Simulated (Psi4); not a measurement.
## CH$_{5}$FOSn (charge −1): single-point calculation

CH$_{5}$FOSn, charge −1, multiplicity 2, computed with PBE0/def2-SVPD, UKS, core potentials def2 (Psi4 1.11).

The geometry was optimised with PBE0/def2-SVPD.

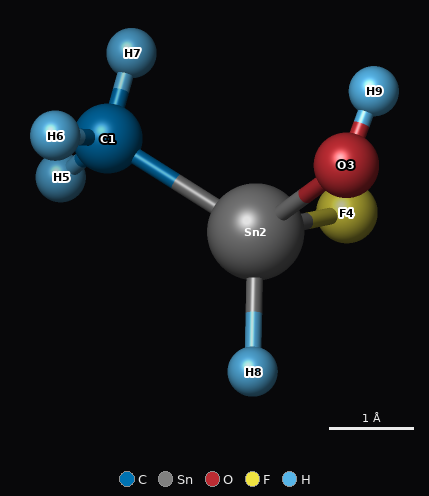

Figure 1. The structure as given in the input (ball-and-stick view, seen at a tilt; atoms are numbered from 1 in the order of the input). Sticks mark near contacts. Bond lengths as drawn: C–H 1.10 Å, C–Sn 2.13 Å, F–Sn 1.96 Å, H–O 0.96 Å, H–Sn 1.70 Å and O–Sn 1.98 Å.

## Input (calc.in)
```
memory 1.6 GB

molecule {
  -1 2
  C     -0.348216     1.330400    -0.173686
  Sn    -0.272542    -0.754902     0.240098
  O      1.553285    -1.355123     0.734973
  F     -0.628543    -1.610656    -1.488487
  H     -1.368506     1.617624    -0.458754
  H     -0.037580     1.899906     0.711984
  H      0.333735     1.547612    -1.006020
  H     -1.304254    -1.490616     1.375599
  H      2.210742    -1.237643     0.042442
  units angstrom
  symmetry c1
}

set {
  reference uks
}

energy_value, wavefunction = energy("pbe0/def2-SVPD", return_wfn=True)
```

Launched with:
```bash
psi4 -n 1 calc.in calc.out
```

## Log
```
Psi4 1.11 release

   => Loading Basis Set <=

    Name: DEF2-SVPD
    Role: ORBITAL
    Keyword: BASIS

    !!!  WARNING: ECP capability is in beta. Please check occupations closely.  !!!

         ---------------------------------------------------------
                                   SCF
                              UKS Reference
                        1 Threads,   1525 MiB Core
         ---------------------------------------------------------

  ==> Geometry <==

    Molecular point group: c1
    Full point group: C1

    Geometry (in Angstrom), charge = -1, multiplicity = 2:

       Center              X                  Y                   Z               Mass
    ------------   -----------------  -----------------  -----------------  -----------------
         C           -0.207925535888     2.054334444203    -0.236799851770    12.000000000000
         SN          -0.132251535888    -0.030967555797     0.176984148230   119.902201630000
         O            1.693575464112    -0.631188555797     0.671859148230    15.994914619570
         F           -0.488252535888    -0.886721555797    -1.551600851770    18.998403162730
         H           -1.228215535888     2.341558444203    -0.521867851770     1.007825032230
         H            0.102710464112     2.623840444203     0.648870148230     1.007825032230
         H            0.474025464112     2.271546444203    -1.069133851770     1.007825032230
         H           -1.163963535888    -0.766681555797     1.312485148230     1.007825032230
         H            2.351032464112    -0.513708555797    -0.020671851770     1.007825032230

  Running in c1 symmetry.

  Rotational constants: A =      0.14577  B =      0.13492  C =      0.09064 [cm^-1]
  Rotational constants: A =   4370.20674  B =   4044.88098  C =   2717.43497 [MHz]
  Nuclear repulsion =  214.545721230611548

  Charge       = -1
  Multiplicity = 2
  Electrons    = 51
  Nalpha       = 26
  Nbeta        = 25

  ==> Algorithm <==

  SCF Algorithm Type is DF.
  DIIS enabled.
  MOM disabled.
  Fractional occupation disabled.
  Guess Type is SAD.
  Energy threshold   = 1.00e-06
  Density threshold  = 1.00e-06
  Integral threshold = 1.00e-12

  ==> Primary Basis <==

  Basis Set: DEF2-SVPD
    Blend: DEF2-SVPD
    Number of shells: 58
    Number of basis functions: 138
    Number of Cartesian functions: 147
    Spherical Harmonics?: true
    Max angular momentum: 2

  Core potential: DEF2-SVPD
    Number of shells: 4
    Number of ECP primitives: 18
    Number of ECP core electrons: 28
    Max angular momentum: 3

  ==> DFT Potential <==

   => LibXC <=

    Version 7.1.2

   => Composite Functional: PBE0 <=

    PBE0 Hyb-GGA Exchange-Correlation Functional

    Deriv               =              1
    GGA                 =           TRUE
    Meta                =          FALSE

    Exchange Hybrid     =           TRUE
    MP2 Hybrid          =          FALSE

   => Exchange Functionals <=

    0.7500   Perdew, Burke & Ernzerhof

   => Exact (HF) Exchange <=

    0.2500               HF

   => Correlation Functionals <=

    1.0000   Perdew, Burke & Ernzerhof

   => LibXC Density Thresholds  <==

    XC_HYB_GGA_XC_PBEH:  1.00E-15

   => Molecular Quadrature <=

    Radial Scheme          =       TREUTLER
    Pruning Scheme         =           NONE
    Nuclear Scheme         =       TREUTLER

    Blocking Scheme        =         OCTREE
    BS radius alpha        =              1
    Pruning alpha          =              1
    Radial Points          =             75
    Spherical Points       =            302
    Total Points           =         195765
    Total Blocks           =           1512
    Max Points             =            256
    Max Functions          =            137
    Weights Tolerance      =       1.00E-15

   => Loading Basis Set <=

    Name: (DEF2-SVPD AUX)
    Role: JKFIT
    Keyword: DF_BASIS_SCF

  ==> Integral Setup <==

  DFHelper Memory: AOs need 0.082 GiB; user supplied 0.481 GiB.
  SCF_SUBTYPE=INCORE selected. In-core MEM_DF algorithm will be used.
  Using in-core AOs.

  ==> MemDFJK: Density-Fitted J/K Matrices <==

    J tasked:                   Yes
    K tasked:                   Yes
    wK tasked:                   No
    Memory [MiB]:               492
    Algorithm:                 Core
    Schwarz Cutoff:           1E-12
    Mask sparsity (%):       0.8927
    Fitting Condition:        1E-10

   => Auxiliary Basis Set <=

  Basis Set: (DEF2-SVPD AUX)
    Blend: DEF2-UNIVERSAL-JKFIT
    Number of shells: 151
    Number of basis functions: 537
    Number of Cartesian functions: 684
    Spherical Harmonics?: true
    Max angular momentum: 5

  Cached 100.0% of DFT collocation blocks in 0.636 [GiB].

  Minimum eigenvalue in the overlap matrix is 5.7144570395E-04.
  Reciprocal condition number of the overlap matrix is 6.8558052865E-05.
    Using symmetric orthogonalization.

  ==> Pre-Iterations <==

  SCF Guess: Superposition of Atomic Densities via on-the-fly atomic UHF (no occupation information).

   -------------------------
    Irrep   Nso     Nmo
   -------------------------
     A        138     138
   -------------------------
    Total     138     138
   -------------------------

  ==> Iterations <==

                           Total Energy        Delta E     RMS |[F,P]|

   @DF-UKS iter SAD:  -428.40541430893438   -4.28405e+02   0.00000e+00
   @DF-UKS iter   1:  -429.37563904532988   -9.70225e-01   8.79445e-03 DIIS/ADIIS
   @DF-UKS iter   2:  -426.96007041376049    2.41557e+00   1.74269e-02 DIIS/ADIIS
   @DF-UKS iter   3:  -429.98033777850128   -3.02027e+00   3.50471e-03 DIIS/ADIIS
   @DF-UKS iter   4:  -430.07612417481232   -9.57864e-02   2.07705e-03 DIIS/ADIIS
   @DF-UKS iter   5:  -430.11344461242578   -3.73204e-02   4.46558e-04 DIIS/ADIIS
   @DF-UKS iter   6:  -430.11469224687573   -1.24763e-03   2.26941e-04 DIIS/ADIIS
   @DF-UKS iter   7:  -430.11514410791619   -4.51861e-04   6.71805e-05 DIIS
   @DF-UKS iter   8:  -430.11520538675722   -6.12788e-05   2.04068e-05 DIIS
   @DF-UKS iter   9:  -430.11522482629266   -1.94395e-05   1.24627e-05 DIIS
   @DF-UKS iter  10:  -430.11523212542409   -7.29913e-06   5.71572e-06 DIIS
   @DF-UKS iter  11:  -430.11523603436029   -3.90894e-06   2.98403e-06 DIIS
   @DF-UKS iter  12:  -430.11523691657180   -8.82212e-07   8.52528e-07 DIIS
  Energy and wave function converged.

  ==> Post-Iterations <==

   Electrons on quadrature grid:
      Nalpha   =   26.0000300636 ; deviation = 3.006e-05
      Nbeta    =   25.0000306700 ; deviation = 3.067e-05
      Ntotal   =   51.0000607336 ; deviation = 6.073e-05

   @Spin Contamination Metric:   1.687429732E-03
   @S^2 Expected:                7.500000000E-01
   @S^2 Observed:                7.516874297E-01
   @S   Expected:                5.000000000E-01
   @S   Observed:                5.000000000E-01

    Orbital Energies [Eh]
    ---------------------

    Alpha Occupied:

       1A    -24.552693     2A    -19.028485     3A    -10.081229
       4A     -4.993383     5A     -3.328597     6A     -3.326050
       7A     -3.323953     8A     -0.971289     9A     -0.905095
      10A     -0.892163    11A     -0.890071    12A     -0.889267
      13A     -0.875325    14A     -0.789540    15A     -0.558909
      16A     -0.370143    17A     -0.293683    18A     -0.275910
      19A     -0.272009    20A     -0.233738    21A     -0.229819
      22A     -0.220398    23A     -0.185499    24A     -0.165755
      25A     -0.140704    26A      0.081456

    Alpha Virtual:

      27A      0.141681    28A      0.145070    29A      0.146808
      30A      0.191747    31A      0.195843    32A      0.209271
      33A      0.219456    34A      0.231039    35A      0.237341
      36A      0.244078    37A      0.251764    38A      0.276322
      39A      0.284838    40A      0.305465    41A      0.308632
      42A      0.312497    43A      0.330720    44A      0.334557
      45A      0.353695    46A      0.365487    47A      0.378274
      48A      0.387774    49A      0.398996    50A      0.428127
      51A      0.438654    52A      0.453997    53A      0.460264
      54A      0.465099    55A      0.476318    56A      0.482491
      57A      0.487951    58A      0.492834    59A      0.509681
      60A      0.521522    61A      0.530932    62A      0.537136
      63A      0.549091    64A      0.567147    65A      0.574643
      66A      0.601819    67A      0.611730    68A      0.632662
      69A      0.633854    70A      0.648049    71A      0.658194
      72A      0.697581    73A      0.732099    74A      0.746555
      75A      0.764711    76A      0.787981    77A      0.808149
      78A      0.829594    79A      0.855854    80A      0.872146
      81A      0.890401    82A      0.901659    83A      0.934528
      84A      0.962008    85A      0.980407    86A      1.026969
      87A      1.043088    88A      1.064038    89A      1.078058
      90A      1.108757    91A      1.123531    92A      1.171246
      93A      1.217536    94A      1.231625    95A      1.267640
      96A      1.274866    97A      1.432213    98A      1.550322
      99A      1.651939   100A      1.671103   101A      1.726792
     102A      1.749016   103A      1.812418   104A      1.819627
     105A      1.890240   106A      1.926111   107A      1.935320
     108A      1.973327   109A      2.003711   110A      2.034069
     111A      2.039581   112A      2.070205   113A      2.094150
     114A      2.135800   115A      2.175308   116A      2.220964
     117A      2.267381   118A      2.448727   119A      2.499446
     120A      2.659568   121A      2.662571   122A      2.930334
     123A      3.076562   124A      3.084965   125A      3.217301
     126A      3.222550   127A      3.234913   128A      3.243024
     129A      3.565457   130A      3.571914   131A      3.605319
     132A      3.621846   133A      3.632473   134A      4.073580
     135A     16.162116   136A     16.185609   137A     16.465986
     138A     52.696214

    Beta Occupied:

       1A    -24.551564     2A    -19.025831     3A    -10.077340
       4A     -4.992515     5A     -3.327744     6A     -3.325373
       7A     -3.323522     8A     -0.968779     9A     -0.903416
      10A     -0.890887    11A     -0.888761    12A     -0.888169
      13A     -0.873777    14A     -0.783732    15A     -0.553616
      16A     -0.365435    17A     -0.290610    18A     -0.272391
      19A     -0.268769    20A     -0.229354    21A     -0.227823
      22A     -0.217214    23A     -0.177383    24A     -0.159904
      25A     -0.135109

    Beta Virtual:

      26A      0.133146    27A      0.151974    28A      0.152871
      29A      0.156639    30A      0.204859    31A      0.207831
      32A      0.220273    33A      0.230318    34A      0.240431
      35A      0.246473    36A      0.254080    37A      0.260870
      38A      0.284380    39A      0.292823    40A      0.313994
      41A      0.315769    42A      0.320064    43A      0.338721
      44A      0.342563    45A      0.361120    46A      0.373162
      47A      0.387616    48A      0.395035    49A      0.404561
      50A      0.434725    51A      0.445475    52A      0.462087
      53A      0.467958    54A      0.472485    55A      0.484608
      56A      0.491391    57A      0.495398    58A      0.499813
      59A      0.517271    60A      0.528512    61A      0.539198
      62A      0.545170    63A      0.555164    64A      0.574812
      65A      0.581591    66A      0.609779    67A      0.618915
      68A      0.639724    69A      0.640275    70A      0.653406
      71A      0.663661    72A      0.704769    73A      0.737778
      74A      0.752103    75A      0.769911    76A      0.793327
      77A      0.812346    78A      0.834218    79A      0.862640
      80A      0.876472    81A      0.895557    82A      0.906431
      83A      0.939703    84A      0.966434    85A      0.984027
      86A      1.031886    87A      1.047015    88A      1.069388
      89A      1.084541    90A      1.113938    91A      1.128679
      92A      1.178470    93A      1.222941    94A      1.235351
      95A      1.271537    96A      1.280381    97A      1.435039
      98A      1.553397    99A      1.654711   100A      1.673468
     101A      1.730318   102A      1.752128   103A      1.814641
     104A      1.823979   105A      1.897836   106A      1.932731
     107A      1.944361   108A      1.977818   109A      2.008749
     110A      2.037952   111A      2.042383   112A      2.073787
     113A      2.098332   114A      2.142876   115A      2.180579
     116A      2.226089   117A      2.275630   118A      2.451445
     119A      2.506637   120A      2.663583   121A      2.666719
     122A      2.934423   123A      3.080859   124A      3.089327
     125A      3.221466   126A      3.226844   127A      3.238175
     128A      3.246882   129A      3.566088   130A      3.572686
     131A      3.607126   132A      3.624201   133A      3.634390
     134A      4.077416   135A     16.164019   136A     16.187083
     137A     16.467246   138A     52.696986

    Final Occupation by Irrep:
              A
    DOCC [    25 ]
    SOCC [     1 ]
    NA   [    26 ]
    NB   [    25 ]

  @DF-UKS Final Energy:  -430.11523691657180

   => Energetics <=

    Nuclear Repulsion Energy =            214.5457212306115480
    One-Electron Energy =               -1110.0537917967426438
    Two-Electron Energy =                 499.1320976477254590
    DFT Exchange-Correlation Energy =     -33.7392639981661588
    Empirical Dispersion Energy =           0.0000000000000000
    VV10 Nonlocal Energy =                  0.0000000000000000
    Total Energy =                       -430.1152369165718028

  UHF NO Occupations:
  HONO-2 :   24  A 1.9996959
  HONO-1 :   25  A 1.9996727
  HONO-0 :   26  A 1.0000000
  LUNO+0 :   27  A 0.0003273
  LUNO+1 :   28  A 0.0003041
  LUNO+2 :   29  A 0.0000649
  LUNO+3 :   30  A 0.0000436

Computation Completed

Properties will be evaluated at   0.000000,   0.000000,   0.000000 [a0]

Properties computed using the SCF density matrix

 Multipole Moments:

 ------------------------------------------------------------------------------------
     Multipole            Electronic (a.u.)      Nuclear  (a.u.)        Total (a.u.)
 ------------------------------------------------------------------------------------

 L = 1.  Multiply by 2.5417464519 to convert [e a0] to [Debye]
 Dipole X            :        -11.5696057           10.4555395           -1.1140662
 Dipole Y            :         -8.4835202            8.6384544            0.1549343
 Dipole Z            :         11.4735471          -10.8980517            0.5754954
 Magnitude           :                                                    1.2634647

 ------------------------------------------------------------------------------------

	total time  =         14 seconds =       0.23 minutes

    Psi4 run time: 0:00:14.48
```

## Key numbers

| quantity | value |
| --- | --- |
| outcome | converged |
| total energy | −430.115237 hartree |
| basis functions | 138 |
| ⟨S²⟩ | 0.752 |
| hardware | 1 thread of Intel Xeon (Granite Rapids), 64 GiB of memory available, shared host |
| wall time | 16 s |
| peak memory | 0.95 GiB |

Further notes kept with the run: unbound anion.
